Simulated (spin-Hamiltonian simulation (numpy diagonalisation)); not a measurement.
# Mn²⁺ at 9.4 and 130 GHz

Powder spectra of Mn²⁺, simulated with one spin Hamiltonian at two microwave frequencies and drawn against g in place of the field. Parameters: spin S = 5/2; g⊥ = 2.0031 and g∥ = 2.0021; D = 53.8 MHz; E = 5.38 MHz; A(⁵⁵Mn) = −225 MHz; three neighbouring H atoms with an isotropic coupling of 31.1 MHz and a dipolar one of 6.00 MHz to ¹H. The lines are 0.8 mT wide (peak to peak).

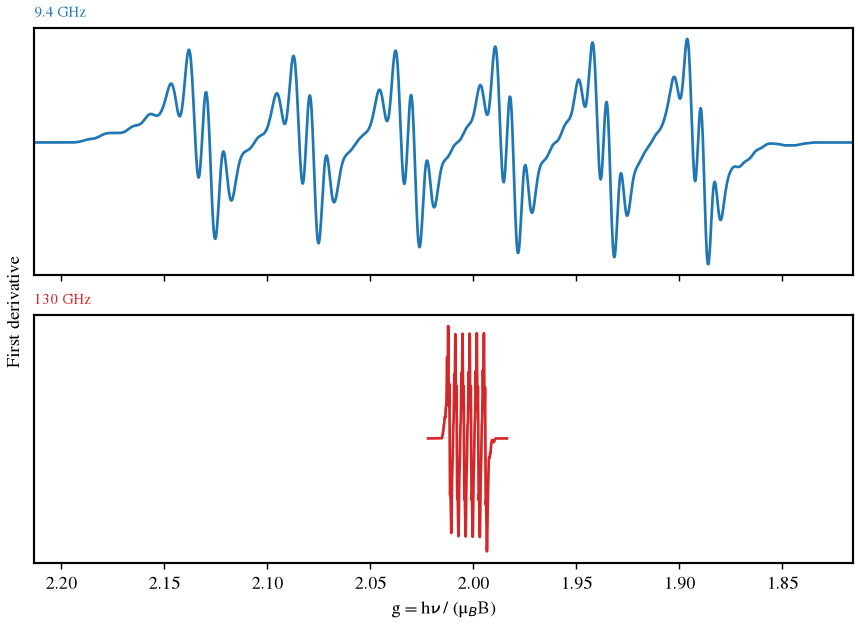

On this scale the two ends of the g tensor, 2.0032 and 2.0021, stay in place. In field they move apart in proportion to the frequency: 0.184 mT at 9.4 GHz and 2.55 mT at 130 GHz. The hyperfine splitting by ⁵⁵Mn is about the same in field at each frequency, so on the g scale it shrinks as the frequency grows. With the field along z, the zero-field splitting spreads the five transitions over 15 mT at every frequency. On the g scale this interval shrinks as the frequency grows, and the spectrum draws together. Three equivalent ¹H neighbours divide every line further into 4, 1.1 mT apart on average; the dipolar part of the coupling changes this with the direction of the field and adds shoulders.
